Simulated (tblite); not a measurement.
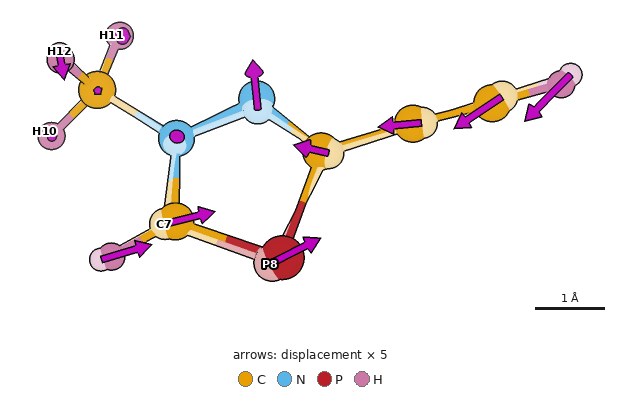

This is a relaxation of C5H5N2P. The starting structure is drawn faded, the final one solid; purple arrows show the displacements, 5 times their true length. The two geometries are superimposed by the best rigid fit.

A ball-and-stick model, seen at a tilt.

Computed with tblite 0.8.0, GFN2-xTB geometry optimisation, gas phase. 

Question: What happened in the run?

Answer: The energy falls by 20.0 kcal/mol in 39 geometry steps. An H atom moves most after the best rigid fit: 0.20 Å. Largest moves by element: H 0.20 Å, N 0.17 Å, C 0.17 Å, P 0.16 Å. Near-neighbour distances that change, for instance: C–P 1.898 → 1.781 Å, C–N 1.479 → 1.438 Å, C–C 1.442 → 1.405 Å, C–C 1.236 → 1.202 Å. Bond angles that change, for instance: N–C–P 100.7° → 114.9°, C–N–N 123.3° → 110.7°, C–C–P 132.5° → 123.9°.

Timing: the GFN2-xTB geometry optimisation behind this (13 atoms in its input) took 0.22 s on one thread of Arm Neoverse V1, with a peak memory of 0.23 GiB. The host was shared with other jobs, which can slow a run.
